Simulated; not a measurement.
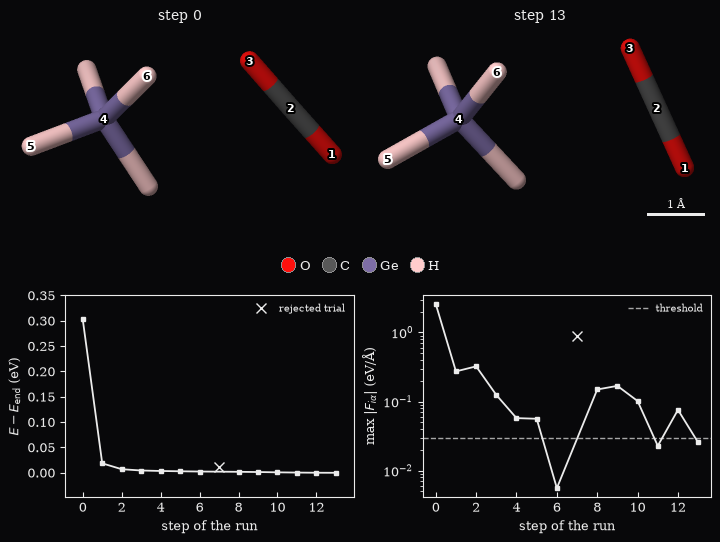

First and last geometry of a relaxation of CH4GeO2 (coarse preliminary run), with the history of the run. Style: stick. Shown at a tilt.

These are results of an electronic-structure code, RKS PBE-D4/def2-SVP, not measurements.

Input file:
```yaml
crystal:
  periodic: [false, false, false]
  atoms:
    - {symbol: O, position_ang: [-0.260600, -0.471500, -3.071900]}
    - {symbol: C, position_ang: [-0.009700, 0.261000, -2.231400]}
    - {symbol: O, position_ang: [0.239300, 1.003800, -1.396700]}
    - {symbol: Ge, position_ang: [0.009400, -0.146100, 1.331200]}
    - {symbol: H, position_ang: [-0.064100, -0.707700, 2.707100]}
    - {symbol: H, position_ang: [1.409100, 0.242700, 1.044900]}
    - {symbol: H, position_ang: [-0.895100, 1.020900, 1.236000]}
    - {symbol: H, position_ang: [-0.428400, -1.203200, 0.380800]}
basis:
  gaussian: {orbitals: def2-SVP}
hamiltonian: {xc: pbe, dispersion: d4}
relax: {f_tol: 0.03, max_steps: 250}
```

Run as
```bash
dft run in.yaml --threads 4 --pin off --events-out ev --progress --plain --max-ram 9574MiB
```

Q: Read the history and describe the run.

A: It converged. The largest move after the best rigid fit is that of O3, 0.45 Å. By element the largest moves are O 0.45 Å, H 0.24 Å, C 0.13 Å, Ge 0.09 Å. Some distances before and after: Ge4–H6 1.481 → 1.547 Å, Ge4–H5 1.488 → 1.549 Å, O1–C2 1.143 → 1.174 Å, C2–O3 1.145 → 1.175 Å. After 12 accepted moves (13 points after the start) the energy has fallen by 0.303 eV. Largest force component: 2.6 eV/Å at the start, 0.026 eV/Å at the end. The line search rejected the trial step at point 7 of the run, counted from 0. The forces were under the threshold at step 6 (counted from 0), but the run went on from there. The run took 10 s on 4 threads of Arm Neoverse V2 (shared host).

| step | E − E(0), eV | largest force component, eV/Å | note |
| --- | --- | --- | --- |
| 0 | 0.0000 | 2.5769 |  |
| 1 | -0.2841 | 0.2734 |  |
| 2 | -0.2957 | 0.3235 |  |
| 3 | -0.2983 | 0.1247 |  |
| 4 | -0.2992 | 0.0576 |  |
| 5 | -0.2998 | 0.0564 |  |
| 6 | -0.3003 | 0.0056 |  |
| 7 | -0.2906 | 0.8792 | rejected |
| 8 | -0.3009 | 0.1497 |  |
| 9 | -0.3013 | 0.1688 |  |
| 10 | -0.3019 | 0.1019 |  |
| 11 | -0.3024 | 0.0229 |  |
| 12 | -0.3027 | 0.0759 |  |
| 13 | -0.3028 | 0.0256 |  |

Limits of the set-up: the start holds two separate molecules, 2.8 Å apart at their closest, whose relative position is a soft coordinate.
